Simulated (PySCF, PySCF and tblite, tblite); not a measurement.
# C6H9BF2: a path driven as rotation about a bond, and NMR exchange, part 2 of 2

PySCF and tblite. Atoms count from 0.

## 8. Shieldings, end: PBE0/pcSseg-1 in chloroform

The job: settings as JSON, then the geometry in Å.

```
{"job": {"kind": "nmr", "xc": "PBE0", "basis": "pcSseg-1", "solvent": "chloroform", "pop": false}, "charge": 0, "multiplicity": 1}
C     -3.215960     0.377579    -0.208421
C     -1.953643     0.190640    -0.540875
F     -1.663848    -0.386813    -1.736234
C     -0.726252     0.506244     0.246752
C     -0.066722    -0.788424     0.767840
B      1.391134    -0.612087     1.351421
C      2.490462     0.116346     0.550632
C      2.543097     0.180395    -0.775225
F      3.555931     0.774688    -1.424836
H     -3.474050     0.829054     0.730175
H     -4.017907     0.089552    -0.863991
H     -0.025328     1.042129    -0.396000
H     -0.992250     1.149272     1.084934
H     -0.753163    -1.253371     1.477429
H      0.010589    -1.478429    -0.079637
H      1.668271    -1.057266     2.398760
H      3.323998     0.568842     1.076088
H      1.836203    -0.251350    -1.470272
```

What it wrote:

```text
coarse grid: 15360 points
cycle   1  E = -457.8148870033  dE =  1.049e+00  |g| = 7.016e-01  |ddm| = 3.692e+00
cycle   2  E = -457.7425880270  dE =  7.230e-02  |g| = 9.363e-01  |ddm| = 1.031e+00
cycle   3  E = -457.9126326921  dE = -1.700e-01  |g| = 1.025e-01  |ddm| = 6.094e-01
cycle   4  E = -457.9150062365  dE = -2.374e-03  |g| = 3.918e-02  |ddm| = 1.078e-01
cycle   5  E = -457.9153451144  dE = -3.389e-04  |g| = 1.133e-02  |ddm| = 3.414e-02
cycle   6  E = -457.9153685463  dE = -2.343e-05  |g| = 3.936e-03  |ddm| = 1.059e-02
cycle   7  E = -457.9153716891  dE = -3.143e-06  |g| = 7.241e-04  |ddm| = 2.912e-03
final grid: 150016 points
cycle   8  E = -457.9809959731  dE = -5.522e-05  |g| = 9.398e-03  |ddm| = 3.131e-02
cycle   9  E = -457.9809866962  dE =  9.277e-06  |g| = 1.212e-02  |ddm| = 1.593e-02
cycle  10  E = -457.9810169209  dE = -3.022e-05  |g| = 1.520e-03  |ddm| = 8.685e-03
cycle  11  E = -457.9810172917  dE = -3.709e-07  |g| = 2.343e-04  |ddm| = 1.155e-03
cycle  12  E = -457.9810173002  dE = -8.481e-09  |g| = 1.044e-04  |ddm| = 2.396e-04
cycle  13  E = -457.9810173028  dE = -2.564e-09  |g| = 3.146e-05  |ddm| = 1.009e-04
cycle  14  E = -457.9810173030  dE = -2.102e-10  |g| = 8.488e-06  |ddm| = 2.733e-05
converged SCF energy = -457.9810173030

GIAO shielding tensors (ppm)
atom      isotropic    diamagn.    paramagn.     s11        s22        s33       span
  0 C       93.070     256.521    -163.451     -3.148    123.761    158.596    161.744
  1 C        5.605     251.902    -246.297   -109.994     58.721     68.089    178.083
  2 F      278.256     478.239    -199.983    178.228    290.489    366.052    187.824
  3 C      149.596     250.600    -101.004    133.846    144.831    170.110     36.263
  4 C      159.419     253.202     -93.783    135.069    162.918    180.269     45.201
  5 B       23.551     190.762    -167.211    -44.440     -9.574    124.667    169.107
  6 C       68.331     258.878    -190.547    -31.500     71.599    164.892    196.392
  7 C        9.852     257.247    -247.395    -92.657     48.842     73.371    166.028
  8 F      244.698     468.580    -223.882    124.972    235.832    373.291    248.319
  9 H       27.072      31.224      -4.152     24.822     25.422     30.972      6.150
 10 H       26.898      28.568      -1.670     23.880     25.058     31.756      7.877
 11 H       29.236      33.803      -4.568     25.110     28.331     34.266      9.156
 12 H       29.353      32.976      -3.623     25.628     28.509     33.924      8.296
 13 H       29.672      32.222      -2.550     25.679     28.361     34.976      9.296
 14 H       29.993      33.004      -3.011     27.606     28.559     33.815      6.209
 15 H       24.195      29.717      -5.522     19.555     25.948     27.083      7.528
 16 H       25.203      28.436      -3.232     22.718     24.546     28.346      5.629
 17 H       24.121      32.929      -8.808     20.619     23.406     28.337      7.718
```

Run time: 46 s. Hardware: 1 thread of Intel Xeon Platinum 8259CL at 2.50GHz, shared host; peak memory 1.1 GiB.

In short: HOMO -7.36 eV, LUMO -1.73 eV; dipole 1.46 D.

## 9. Barriers, rates and exchange

The job: settings as JSON, then the geometry in Å.

```
{"job": {"smiles": "C=C(F)CCB/C=C/F", "charge": 0, "mult": 1, "motion": "rotation", "what": "aryl or vinyl borane", "atoms": [5, 6], "drives": [{"terms": [["t", [4, 5, 6, 7], 0.25], ["t", [4, 5, 6, 16], 0.25], ["t", [15, 5, 6, 7], 0.25], ["t", [15, 5, 6, 16], 0.25]], "by": 180, "n": 12}], "study": "path", "level": {"kind": "nmr", "xc": "PBE0", "basis": "pcSseg-1", "solvent": "chloroform"}, "fields": [300, 500, 800], "first": 4, "seed": 50, "kind": "path"}, "charge": 0, "multiplicity": 1}
C     -3.321712     0.635677     0.442302
C     -2.373976     0.078717    -0.286659
F     -2.717724    -0.849639    -1.216374
C     -0.900121     0.306004    -0.220130
C     -0.188741    -0.911587     0.393373
B      1.380342    -0.863438     0.495604
C      2.210226     0.336497    -0.002527
C      3.536770     0.357320     0.074857
F      4.270503     1.393234    -0.354039
H     -3.081155     1.370501     1.186427
H     -4.356620     0.375189     0.312290
H     -0.528517     0.465597    -1.234900
H     -0.706472     1.198000     0.374551
H     -0.606614    -1.092285     1.389535
H     -0.468901    -1.798783    -0.184839
H      1.936717    -1.779452     0.969264
H      1.745682     1.213011    -0.436958
H      4.161552    -0.428246     0.477069
```

What it wrote:

```text
stationary points (kcal/mol above the start)
  n  kind          group   xTB      DFT    lowest mode
  0  minimum      C1       0.00     0.00      31.3
  1  saddle       C1       2.99     9.17    -110.9
  2  minimum      C1       1.47     4.16      26.2

GFN2-xTB energies: T/K, barrier G, reaction G (kcal/mol), k forward, k back (1/s)
 150.00     2.33     1.57   1.28e+09   2.47e+11
 200.00     2.39     1.56   1.01e+10   5.08e+11
 250.00     2.47     1.54   3.61e+10   7.98e+11
 298.15     2.55     1.52   8.34e+10   1.08e+12
 350.00     2.65     1.49   1.61e+11   1.38e+12
 400.00     2.75     1.47   2.61e+11   1.66e+12
 500.00     2.97     1.42   5.22e+11   2.17e+12

PBE0/pcSseg-1 + D3(BJ), IEF-PCM chloroform energies: T/K, barrier G, reaction G (kcal/mol), k forward, k back (1/s)
 150.00     8.50     4.25       1.29   2.04e+06
 200.00     8.56     4.24   1.82e+03   7.84e+07
 250.00     8.64     4.22   1.45e+05   7.12e+08
 298.15     8.73     4.20   2.49e+06      3e+09
 350.00     8.83     4.18   2.25e+07   9.15e+09
 400.00     8.93     4.15    1.1e+08   2.06e+10
 500.00     9.15     4.10   1.05e+09   6.48e+10
```

Barriers by level (kcal/mol; entropies in cal/(mol K)). Zero-point and thermal terms come from xTB in every row. ΔG‡ leaves symmetry out; the rate counts one path; effective ΔG‡, where given, is the barrier that would give that rate by Eyring's equation alone:

```tsv
level	ΔE‡	with zero-point	ΔH‡	ΔS‡	ΔG‡ (298 K)	ΔE of reaction	k at 298 K (1/s)	effective ΔG‡
GFN2-xTB	2.99	2.23	1.86	-2.3	2.55	1.47	8.3e+10	2.55
PBE0/pcSseg-1 + D3(BJ), IEF-PCM chloroform	9.17	8.40	8.04	-2.3	8.73	4.16	2.5e+06	8.73
```

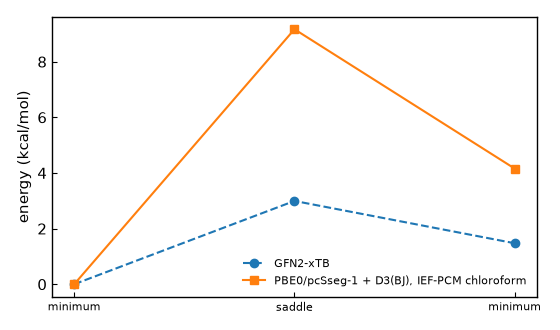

The xTB stationary points, at both levels.

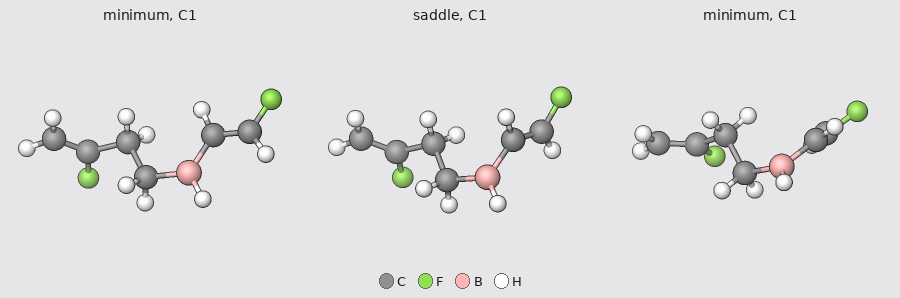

The stationary points in order.

Sites that the driver pairs across this motion, and where their lines would merge (no couplings; faster rotations or exchange between molecules can average them sooner):

```tsv
nucleus	sites: shielding (ppm)	proton frequency (MHz)	spread (Hz)	coalescence (K)	lines at 298 K
$^{19}$F	F8: 231.0; F8 (end): 244.7	800	10321	not given	–
$^{19}$F	F2: 274.7; F2 (end): 278.3	800	2684	not given	–
$^{13}$C	C7: -0.2; C7 (end): 9.9	800	2027	not given	–
$^{11}$B	B5: 27.6; B5 (end): 23.6	800	1044	not given	–
$^{13}$C	C4: 154.8; C4 (end): 159.4	800	931	not given	–
$^{13}$C	C3: 153.6; C3 (end): 149.6	800	812	not given	–
$^{1}$H	H15: 24.75; H15 (end): 24.20	800	441	not given	–
$^{1}$H	H13: 30.08; H13 (end): 29.67	800	324	not given	–
```

A dash: the driver gave no coalescence for this row (it judged the minor form too scarce).

Rows that set an atom against itself at the end compare its shielding in the two forms.

## 10. Shieldings, start: PBE0/cc-pVDZ

The job: settings as JSON, then the geometry in Å.

```
{"job": {"kind": "nmr", "xc": "PBE0", "basis": "cc-pVDZ", "pop": false}, "charge": 0, "multiplicity": 1}
C     -3.321712     0.635677     0.442302
C     -2.373976     0.078717    -0.286659
F     -2.717724    -0.849639    -1.216374
C     -0.900121     0.306004    -0.220130
C     -0.188741    -0.911587     0.393373
B      1.380342    -0.863438     0.495604
C      2.210226     0.336497    -0.002527
C      3.536770     0.357320     0.074857
F      4.270503     1.393234    -0.354039
H     -3.081155     1.370501     1.186427
H     -4.356620     0.375189     0.312290
H     -0.528517     0.465597    -1.234900
H     -0.706472     1.198000     0.374551
H     -0.606614    -1.092285     1.389535
H     -0.468901    -1.798783    -0.184839
H      1.936717    -1.779452     0.969264
H      1.745682     1.213011    -0.436958
H      4.161552    -0.428246     0.477069
```

What it wrote:

```text
coarse grid: 15360 points
cycle   1  E = -457.9308437649  dE =  1.110e+00  |g| = 7.272e-01  |ddm| = 7.880e+00
cycle   2  E = -457.8383846556  dE =  9.246e-02  |g| = 9.930e-01  |ddm| = 2.476e+00
cycle   3  E = -458.0379310851  dE = -1.995e-01  |g| = 1.206e-01  |ddm| = 1.416e+00
cycle   4  E = -458.0415126133  dE = -3.582e-03  |g| = 4.346e-02  |ddm| = 2.506e-01
cycle   5  E = -458.0419134360  dE = -4.008e-04  |g| = 1.588e-02  |ddm| = 7.640e-02
cycle   6  E = -458.0419674024  dE = -5.397e-05  |g| = 3.853e-03  |ddm| = 2.792e-02
cycle   7  E = -458.0419707381  dE = -3.336e-06  |g| = 8.923e-04  |ddm| = 6.064e-03
final grid: 150016 points
cycle   8  E = -458.0531840988  dE = -4.638e-05  |g| = 9.906e-03  |ddm| = 7.941e-02
cycle   9  E = -458.0531713943  dE =  1.270e-05  |g| = 1.298e-02  |ddm| = 3.624e-02
cycle  10  E = -458.0532083651  dE = -3.697e-05  |g| = 1.685e-03  |ddm| = 1.931e-02
cycle  11  E = -458.0532089234  dE = -5.583e-07  |g| = 2.739e-04  |ddm| = 2.781e-03
cycle  12  E = -458.0532089371  dE = -1.368e-08  |g| = 1.523e-04  |ddm| = 6.407e-04
cycle  13  E = -458.0532089428  dE = -5.702e-09  |g| = 3.406e-05  |ddm| = 2.547e-04
cycle  14  E = -458.0532089431  dE = -2.697e-10  |g| = 8.657e-06  |ddm| = 6.088e-05
converged SCF energy = -458.0532089431

GIAO shielding tensors (ppm)
atom      isotropic    diamagn.    paramagn.     s11        s22        s33       span
  0 C      110.788     257.985    -147.197     21.991    138.087    172.285    150.294
  1 C       27.451     250.263    -222.812    -77.517     71.408     88.463    165.980
  2 F      283.766     471.770    -188.004    182.731    293.647    374.919    192.188
  3 C      164.942     251.331     -86.389    153.067    157.058    184.700     31.633
  4 C      167.685     245.391     -77.706    145.380    174.897    182.777     37.397
  5 B       42.976     203.338    -160.363    -21.743     19.567    131.103    152.847
  6 C       86.650     253.947    -167.297     -5.207     81.268    183.888    189.096
  7 C       23.388     252.629    -229.241    -72.841     54.745     88.260    161.101
  8 F      238.021     465.978    -227.958    118.955    217.095    378.012    259.057
  9 H       27.500      34.116      -6.616     25.141     25.963     31.396      6.256
 10 H       27.333      27.221       0.112     24.390     25.750     31.859      7.469
 11 H       29.385      34.062      -4.677     25.369     29.214     33.572      8.203
 12 H       29.481      35.867      -6.386     25.037     30.207     33.198      8.160
 13 H       30.168      31.671      -1.503     25.929     29.668     34.905      8.977
 14 H       29.673      31.303      -1.630     24.884     30.038     34.098      9.214
 15 H       24.620      32.243      -7.623     19.737     26.710     27.414      7.677
 16 H       25.312      34.695      -9.383     20.339     24.106     31.492     11.153
 17 H       24.323      28.594      -4.271     21.725     23.587     27.656      5.931
```

It took 37 s on 1 thread of Intel Xeon Platinum 8259CL at 2.50GHz, shared host; peak memory 0.81 GiB.

Key values: HOMO -7.11 eV, LUMO -1.68 eV; dipole 1.48 D.

## 11. Single-point energy, saddle of leg 1: PBE0/cc-pVDZ

The job: settings as JSON, then the geometry in Å.

```
{"job": {"kind": "sp", "xc": "PBE0", "basis": "cc-pVDZ", "pop": false}, "charge": 0, "multiplicity": 1}
C     -3.222664     0.638127    -0.077657
C     -2.147057     0.048118    -0.561891
F     -2.294024    -0.930186    -1.492568
C     -0.717389     0.284397    -0.202842
C     -0.140715    -0.915788     0.566327
B      1.396909    -0.878487     0.891436
C      2.290415     0.291329     0.410571
C      3.006499     0.391596    -0.692301
F      3.735565     1.493067    -0.978564
H     -3.138832     1.412991     0.660000
H     -4.208726     0.366962    -0.409163
H     -0.143924     0.429624    -1.121198
H     -0.645630     1.189698     0.398604
H     -0.720253    -1.060212     1.483438
H     -0.325275    -1.822221    -0.021771
H      1.856772    -1.737921     1.541844
H      2.320083     1.149900     1.076521
H      3.098245    -0.350993    -1.470785
```

What it wrote:

```text
coarse grid: 15360 points
cycle   1  E = -457.9229191087  dE =  1.103e+00  |g| = 7.095e-01  |ddm| = 7.848e+00
cycle   2  E = -457.8599055108  dE =  6.301e-02  |g| = 9.236e-01  |ddm| = 2.334e+00
cycle   3  E = -458.0218914173  dE = -1.620e-01  |g| = 1.082e-01  |ddm| = 1.276e+00
cycle   4  E = -458.0246946609  dE = -2.803e-03  |g| = 3.764e-02  |ddm| = 2.219e-01
cycle   5  E = -458.0250087523  dE = -3.141e-04  |g| = 1.338e-02  |ddm| = 6.684e-02
cycle   6  E = -458.0250459078  dE = -3.716e-05  |g| = 3.924e-03  |ddm| = 2.365e-02
cycle   7  E = -458.0250494011  dE = -3.493e-06  |g| = 7.390e-04  |ddm| = 5.966e-03
final grid: 150016 points
cycle   8  E = -458.0366721960  dE = -4.091e-05  |g| = 1.002e-02  |ddm| = 7.056e-02
cycle   9  E = -458.0366574200  dE =  1.478e-05  |g| = 1.347e-02  |ddm| = 3.617e-02
cycle  10  E = -458.0366963505  dE = -3.893e-05  |g| = 1.589e-03  |ddm| = 1.962e-02
cycle  11  E = -458.0366968584  dE = -5.079e-07  |g| = 2.957e-04  |ddm| = 2.720e-03
cycle  12  E = -458.0366968759  dE = -1.751e-08  |g| = 1.455e-04  |ddm| = 6.360e-04
cycle  13  E = -458.0366968810  dE = -5.084e-09  |g| = 3.040e-05  |ddm| = 2.329e-04
cycle  14  E = -458.0366968812  dE = -2.077e-10  |g| = 9.598e-06  |ddm| = 5.633e-05
converged SCF energy = -458.0366968812
```

Run time: 19 s. Hardware: 1 thread of Intel Xeon Platinum 8259CL at 2.50GHz, shared host; peak memory 0.62 GiB.

Key values: HOMO -7.05 eV, LUMO -1.38 eV; dipole 1.18 D.

## 12. Shieldings, end: PBE0/cc-pVDZ

The job: settings as JSON, then the geometry in Å.

```
{"job": {"kind": "nmr", "xc": "PBE0", "basis": "cc-pVDZ", "pop": false}, "charge": 0, "multiplicity": 1}
C     -3.215960     0.377579    -0.208421
C     -1.953643     0.190640    -0.540875
F     -1.663848    -0.386813    -1.736234
C     -0.726252     0.506244     0.246752
C     -0.066722    -0.788424     0.767840
B      1.391134    -0.612087     1.351421
C      2.490462     0.116346     0.550632
C      2.543097     0.180395    -0.775225
F      3.555931     0.774688    -1.424836
H     -3.474050     0.829054     0.730175
H     -4.017907     0.089552    -0.863991
H     -0.025328     1.042129    -0.396000
H     -0.992250     1.149272     1.084934
H     -0.753163    -1.253371     1.477429
H      0.010589    -1.478429    -0.079637
H      1.668271    -1.057266     2.398760
H      3.323998     0.568842     1.076088
H      1.836203    -0.251350    -1.470272
```

What it wrote:

```text
coarse grid: 15360 points
cycle   1  E = -457.9253075630  dE =  1.106e+00  |g| = 7.212e-01  |ddm| = 7.868e+00
cycle   2  E = -457.8385871426  dE =  8.672e-02  |g| = 9.777e-01  |ddm| = 2.427e+00
cycle   3  E = -458.0296820272  dE = -1.911e-01  |g| = 1.199e-01  |ddm| = 1.383e+00
cycle   4  E = -458.0332037265  dE = -3.522e-03  |g| = 4.467e-02  |ddm| = 2.509e-01
cycle   5  E = -458.0336485744  dE = -4.448e-04  |g| = 1.484e-02  |ddm| = 7.579e-02
cycle   6  E = -458.0336945333  dE = -4.596e-05  |g| = 4.006e-03  |ddm| = 2.634e-02
cycle   7  E = -458.0336980809  dE = -3.548e-06  |g| = 8.799e-04  |ddm| = 6.181e-03
final grid: 150016 points
cycle   8  E = -458.0460699923  dE = -4.452e-05  |g| = 1.020e-02  |ddm| = 7.221e-02
cycle   9  E = -458.0460556930  dE =  1.430e-05  |g| = 1.356e-02  |ddm| = 3.684e-02
cycle  10  E = -458.0460952996  dE = -3.961e-05  |g| = 1.588e-03  |ddm| = 1.971e-02
cycle  11  E = -458.0460957758  dE = -4.761e-07  |g| = 2.623e-04  |ddm| = 2.658e-03
cycle  12  E = -458.0460957881  dE = -1.235e-08  |g| = 1.347e-04  |ddm| = 5.814e-04
cycle  13  E = -458.0460957926  dE = -4.440e-09  |g| = 3.473e-05  |ddm| = 2.350e-04
cycle  14  E = -458.0460957928  dE = -2.858e-10  |g| = 9.625e-06  |ddm| = 6.252e-05
converged SCF energy = -458.0460957928

GIAO shielding tensors (ppm)
atom      isotropic    diamagn.    paramagn.     s11        s22        s33       span
  0 C      110.375     257.731    -147.356     21.502    136.998    172.625    151.123
  1 C       28.325     250.376    -222.051    -76.564     73.600     87.940    164.504
  2 F      287.988     475.147    -187.158    189.695    296.845    377.426    187.731
  3 C      161.668     251.231     -89.563    147.158    156.489    181.358     34.200
  4 C      171.745     245.584     -73.839    149.770    174.405    191.059     41.289
  5 B       39.330     203.001    -163.671    -23.568      8.820    132.739    156.307
  6 C       86.493     251.695    -165.202     -5.495     87.368    177.607    183.102
  7 C       33.098     258.369    -225.271    -59.659     64.473     94.480    154.140
  8 F      251.366     462.149    -210.783    136.069    237.608    380.421    244.352
  9 H       27.493      32.813      -5.320     25.179     25.901     31.399      6.220
 10 H       27.319      28.659      -1.340     24.363     25.674     31.919      7.556
 11 H       29.357      35.826      -6.468     25.311     28.589     34.173      8.862
 12 H       29.592      33.839      -4.247     26.069     28.815     33.891      7.822
 13 H       29.780      31.822      -2.042     25.950     28.521     34.870      8.920
 14 H       30.112      33.317      -3.205     27.802     28.794     33.742      5.940
 15 H       24.030      30.770      -6.740     19.431     25.919     26.740      7.309
 16 H       25.415      27.972      -2.557     22.684     25.051     28.511      5.827
 17 H       24.382      35.422     -11.040     20.917     23.437     28.790      7.873
```

Run time: 36 s. Hardware: 1 thread of Intel Xeon Platinum 8259CL at 2.50GHz, shared host; peak memory 0.81 GiB.

This run: HOMO -7.21 eV, LUMO -1.74 eV; dipole 1.00 D.

## 13. Second level: PBE0/cc-pVDZ + D3(BJ)

The job: settings as JSON, then the geometry in Å.

```
{"job": {"smiles": "C=C(F)CCB/C=C/F", "charge": 0, "mult": 1, "motion": "rotation", "what": "aryl or vinyl borane", "atoms": [5, 6], "drives": [{"terms": [["t", [4, 5, 6, 7], 0.25], ["t", [4, 5, 6, 16], 0.25], ["t", [15, 5, 6, 7], 0.25], ["t", [15, 5, 6, 16], 0.25]], "by": 180, "n": 12}], "study": "path", "level": {"kind": "nmr", "xc": "PBE0", "basis": "cc-pVDZ", "wide": true}, "fields": [300, 500, 800], "first": 4, "seed": 50, "kind": "pathvar"}, "charge": 0, "multiplicity": 1}
C     -3.321712     0.635677     0.442302
C     -2.373976     0.078717    -0.286659
F     -2.717724    -0.849639    -1.216374
C     -0.900121     0.306004    -0.220130
C     -0.188741    -0.911587     0.393373
B      1.380342    -0.863438     0.495604
C      2.210226     0.336497    -0.002527
C      3.536770     0.357320     0.074857
F      4.270503     1.393234    -0.354039
H     -3.081155     1.370501     1.186427
H     -4.356620     0.375189     0.312290
H     -0.528517     0.465597    -1.234900
H     -0.706472     1.198000     0.374551
H     -0.606614    -1.092285     1.389535
H     -0.468901    -1.798783    -0.184839
H      1.936717    -1.779452     0.969264
H      1.745682     1.213011    -0.436958
H      4.161552    -0.428246     0.477069
```

What it wrote:

```text
stationary points (kcal/mol above the start)
  n  kind          group   xTB      DFT    lowest mode
  0  minimum      C1       0.00     0.00      31.3
  1  saddle       C1       2.99    10.22    -110.9
  2  minimum      C1       1.47     4.06      26.2

GFN2-xTB energies: T/K, barrier G, reaction G (kcal/mol), k forward, k back (1/s)
 150.00     2.33     1.57   1.28e+09   2.47e+11
 200.00     2.39     1.56   1.01e+10   5.08e+11
 250.00     2.47     1.54   3.61e+10   7.98e+11
 298.15     2.55     1.52   8.34e+10   1.08e+12
 350.00     2.65     1.49   1.61e+11   1.38e+12
 400.00     2.75     1.47   2.61e+11   1.66e+12
 500.00     2.97     1.42   5.22e+11   2.17e+12

PBE0/pcSseg-1 + D3(BJ), IEF-PCM chloroform energies: T/K, barrier G, reaction G (kcal/mol), k forward, k back (1/s)
 150.00     8.50     4.25       1.29   2.04e+06
 200.00     8.56     4.24   1.82e+03   7.84e+07
 250.00     8.64     4.22   1.45e+05   7.12e+08
 298.15     8.73     4.20   2.49e+06      3e+09
 350.00     8.83     4.18   2.25e+07   9.15e+09
 400.00     8.93     4.15    1.1e+08   2.06e+10
 500.00     9.15     4.10   1.05e+09   6.48e+10

PBE0/cc-pVDZ + D3(BJ) energies: T/K, barrier G, reaction G (kcal/mol), k forward, k back (1/s)
 150.00     9.55     4.16     0.0383   4.42e+04
 200.00     9.61     4.15        130   4.42e+06
 250.00     9.69     4.13   1.75e+04   7.14e+07
 298.15     9.78     4.11   4.23e+05   4.36e+08
 350.00     9.88     4.09   4.97e+06   1.77e+09
 400.00     9.98     4.06   2.95e+07   4.89e+09
 500.00    10.20     4.01   3.64e+08   2.05e+10
```

Barriers by level (kcal/mol; entropies in cal/(mol K)). Zero-point and thermal terms come from xTB in every row. ΔG‡ leaves symmetry out; the rate counts one path; effective ΔG‡, where given, is the barrier that would give that rate by Eyring's equation alone:

```tsv
level	ΔE‡	with zero-point	ΔH‡	ΔS‡	ΔG‡ (298 K)	ΔE of reaction	k at 298 K (1/s)	effective ΔG‡
GFN2-xTB	2.99	2.23	1.86	-2.3	2.55	1.47	8.3e+10	2.55
PBE0/pcSseg-1 + D3(BJ), IEF-PCM chloroform	9.17	8.40	8.04	-2.3	8.73	4.16	2.5e+06	8.73
PBE0/cc-pVDZ + D3(BJ)	10.22	9.45	9.09	-2.3	9.78	4.06	4.2e+05	9.78
```

## 14. Outcome

What follows sums up all 2 parts.

| quantity | value |
| --- | --- |
| barrier (PBE0/pcSseg-1 + D3(BJ), IEF-PCM chloroform) | ΔE‡ 9.2, ΔG‡(298 K) 8.7 kcal/mol |
| barrier (GFN2-xTB) | ΔE‡ 3.0 kcal/mol |
| rate at 298 K | 2.5e+06 s⁻¹ |
| end of the path | 4.2 kcal/mol from the start |

**Reading.** DFT puts the top 9.2 kcal/mol above the start (xTB: 3.0); the rate from the DFT barrier is 2.5e+06 s⁻¹ at 298 K. An error of 1.4 kcal/mol changes that rate tenfold. PBE0/cc-pVDZ + D3(BJ) moves the barrier from 9.2 to 10.2 kcal/mol.
